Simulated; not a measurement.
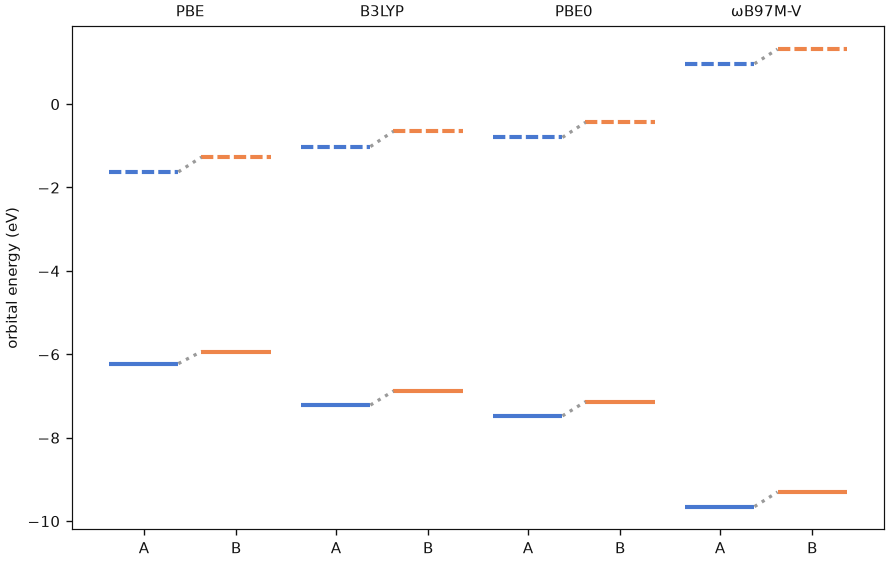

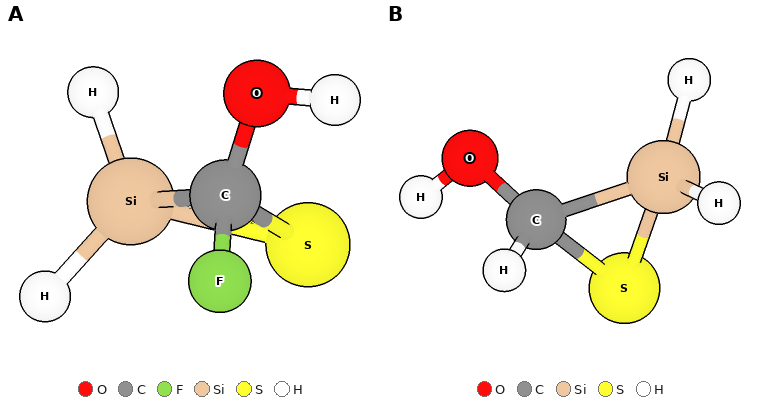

One change: A, CH₃FOSSi (SMILES O[C@@]1(F)[SiH2]S1), becomes B, CH₄OSSi (SMILES O[C@@H]1[SiH2]S1). F on C is replaced by H. HOMO (solid) and LUMO (dashed) computed in def2-TZVPP at PBE0-D4/def2-TZVP geometries, both minima by their frequencies, gas phase. Empty levels above zero depend strongly on the basis.

> What does the change do to HOMO and LUMO?

PBE: the HOMO rises by 0.29 eV, the LUMO rises by 0.35 eV, and the separation goes from 4.60 to 4.66 eV. B3LYP: the HOMO rises by 0.34 eV, the LUMO rises by 0.37 eV, and the separation goes from 6.20 to 6.23 eV. PBE0: the HOMO rises by 0.34 eV, the LUMO rises by 0.36 eV, and the separation goes from 6.68 to 6.70 eV. ωB97M-V: the HOMO rises by 0.35 eV, the LUMO rises by 0.35 eV, and the separation goes from 10.62 to 10.62 eV.

> Do the functionals agree on the effect?

They agree on the direction for both levels; the HOMO shift lies between 0.29 and 0.35 eV and the LUMO shift between 0.35 and 0.37 eV, while the separations themselves differ by up to 6.0 eV between functionals.
